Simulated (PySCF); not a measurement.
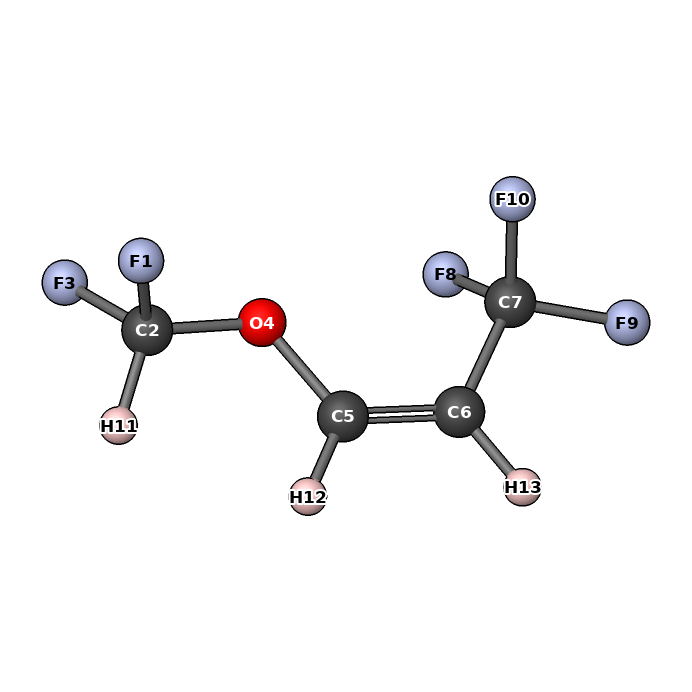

The questions are on isotropic NMR shieldings of the C atoms. The computed structure is the end point of a GFN2-xTB optimisation. No frequency run is at hand to confirm it as a minimum. Method: GIAO PBE0/pcSseg-1 NMR shielding, non-relativistic, gas phase (PySCF 2.14.0).

Give the isotropic NMR shieldings of the C atoms atom by atom.

```csv
atom,σ (ppm)
C2,60.6
C5,33.2
C6,76.3
C7,55.9
```

The PBE0/pcSseg-1 NMR shielding run behind this (13 atoms in its input) needed 51 s of wall time on one thread of Arm Neoverse N1, with a peak memory of 0.81 GiB. The host was shared with other jobs.
